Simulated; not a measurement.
**C3H11HfN (SMILES [CH3][Hf]([CH3])([CH3])[NH2]): density, localisation and related maps**

```tsv
atom	x (Å)	y (Å)	z (Å)
C	-1.7222	0.0710	-1.2662
C	-0.1660	-1.6471	1.4058
C	1.9044	0.0415	-1.0506
Hf	0.0178	0.1560	0.1165
N	-0.1165	1.8220	1.2689
H	-1.7063	0.8943	-2.0042
H	-1.7183	-0.8775	-1.8371
H	-2.6944	0.1285	-0.7432
H	-0.2232	-2.5631	0.7870
H	-1.0661	-1.6336	2.0471
H	0.7040	-1.7636	2.0786
H	2.4179	-0.9246	-0.8815
H	1.7117	0.1189	-2.1378
H	2.6277	0.8382	-0.7938
H	0.5738	2.5636	1.3737
H	-0.9158	2.0552	1.8561
```

Geometry: PBE0-D4/def2-SVP; core potentials replace the inner electrons of Hf.

These are results of an electronic-structure code, isolated molecule in a Gaussian basis; Kohn-Sham density functional theory, functional PBE0, not measurements.

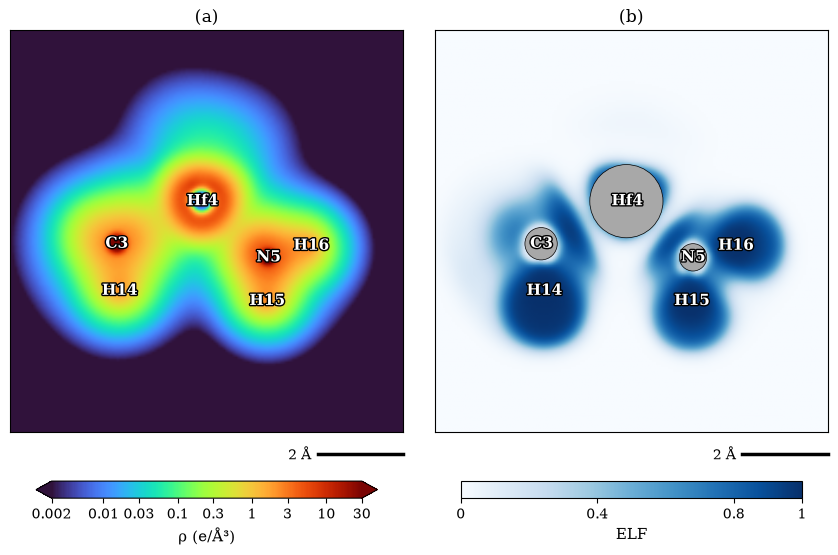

Figure 1. (a) electron density; (b) electron localisation function on the plane of atoms C3, Hf4 and N5. Grey discs cover the atomic cores in the ELF map.

### Read the bonding off the picture.

- The section cuts through C, Hf, N and H sites.
- Hf–N (2.03 Å): the density is about 0.8 e/Å³ at the midpoint; the ELF peaks at about 0.90 in the valence shell of N, 0.6 Å from its nucleus, and is about 0.25 at the midpoint.
- C–Hf (2.22 Å): the density is about 0.68 e/Å³ at the midpoint; the ELF peaks at about 0.95 in the valence shell of C, 0.7 Å from its nucleus, and is about 0.45 at the midpoint.
- N–H (1.02 Å): the density is about 2.7 e/Å³ at the midpoint; the ELF climbs to about 1 towards the hydrogen, as it does in any bond to H: an ordinary covalent bond to hydrogen.
- C–H (1.11 Å): ρ is about 1.8 e/Å³ halfway; the ELF climbs to about 1 towards the hydrogen (an ordinary covalent bond to hydrogen).

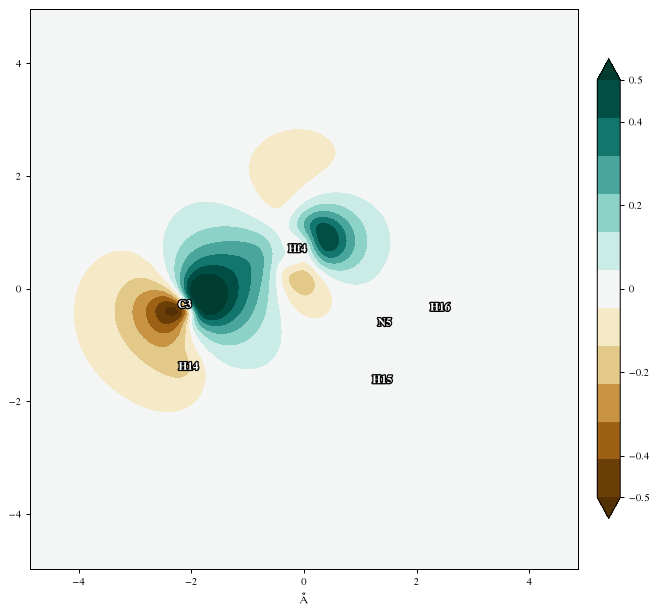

Figure 2. The HOMO−1 on the plane of atoms H15, N5 and H16 (values in Å⁻³ᐟ²; the overall sign is arbitrary).

### Describe this orbital and give its energy.

Its weight (Hirshfeld) is mainly on C3 (about 35 %), Hf4 (about 25 %), C1 (about 15 %) and C2 (about 10 %). Its energy is −7.25 eV.

Timing: the run behind this (16 atoms in its input) took 5.1 s of wall time on 2 threads of Intel Xeon 6975P-C (Granite Rapids). The command was `dft run input.yaml --threads 2 --pin off --max-ram 6090MiB --events-out events.jsonl --progress --plain --runs-dir runs`. The host was shared with other jobs. The program was a development build.
